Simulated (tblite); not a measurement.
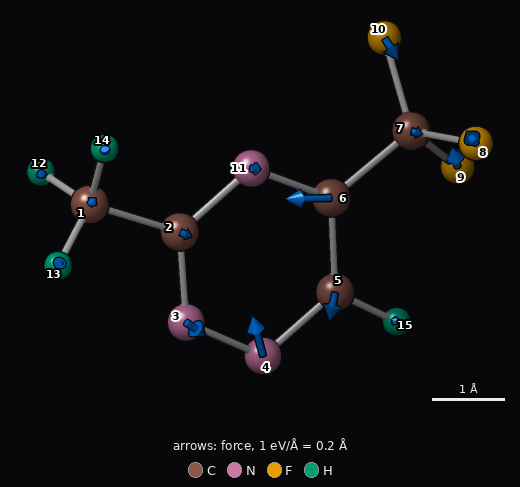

Starting geometry of C₅H₄F₃N₃ with the computed forces as blue arrows. Style: ball-and-stick. Shown at a tilt.

Computed with GFN2-xTB geometry optimisation, gas phase in tblite 0.8.0. 

What follows when this structure is relaxed?

Answer. It isn't relaxed: the largest force vector, on C6, is 3.55 eV/Å. The final displacements follow the starting forces only in part (cosine between the two patterns 0.44). Over 33 geometry steps the energy falls by 59.9 kJ/mol. F9 moves most after the best rigid fit: 0.19 Å. By element the largest moves are F 0.19 Å, H 0.16 Å, C 0.10 Å, N 0.05 Å. Some distances before and after: N3–N4 1.354 → 1.294 Å, C7–F8 1.395 → 1.343 Å, C7–F9 1.392 → 1.342 Å, C6–N11 1.366 → 1.316 Å. Among the angles between lasting bonds that change: H12–C1–H13 114.2° → 108.5°, F9–C7–F10 112.8° → 107.2°, H13–C1–H14 105.9° → 111.3°.
